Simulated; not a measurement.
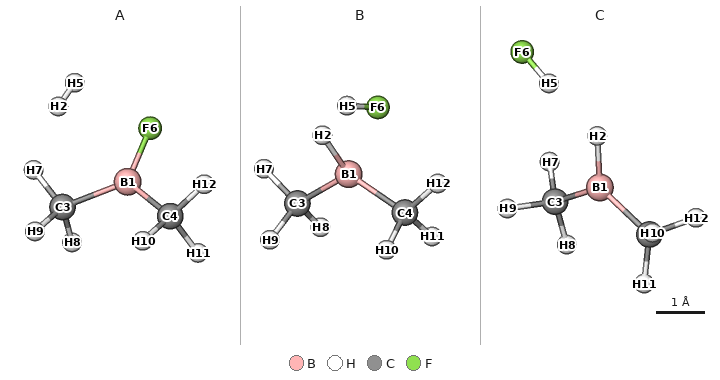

Three geometries of C₂H₈BF: a saddle point and the two relaxed ends that it joins, in shuffled order. The picture is a ball-and-stick view, seen from a free direction. Sticks join atoms that are closer than about 1.2 times the sum of their covalent radii (a little more with hydrogen).

Stationary points at PBE0-D4/def2-TZVP, single-point energies with B2PLYP (def2-TZVPP where no basis is named). The energies are electronic, without zero-point or thermal terms, and both ends are the relaxed geometries reached downhill from the saddle, with any fragments still in contact.

**Identify the saddle point and describe the reaction.**

Frame B is the saddle point. Counted by bonded pieces, C holds C₂H₇B + HF and A holds C₂H₆BF + H₂. From C over the saddle to A, bonds form: B1–F6 (3.32 → 1.69 → 1.34 Å), H2–H5 (1.63 → 1.05 → 0.75 Å). Bonds break: B1–H2 (1.22 → 1.33 → 3.14 Å), H5–F6 (0.93 → 1.14 → 3.02 Å). The saddle has one imaginary mode, 1039i cm⁻¹. The end A keeps a soft imaginary mode of 62i cm⁻¹, so it isn't quite a minimum. With B2PLYP the barrier is 16.6 kcal/mol from C and 46.6 kcal/mol from A, and A lies 30.0 kcal/mol below C.

Time and hardware: 6 timed runs behind this (inputs of 12 atoms) took 2.2 to 61 s of wall time each (median 29 s), on 4 threads (processor not recorded). The program was a development build.
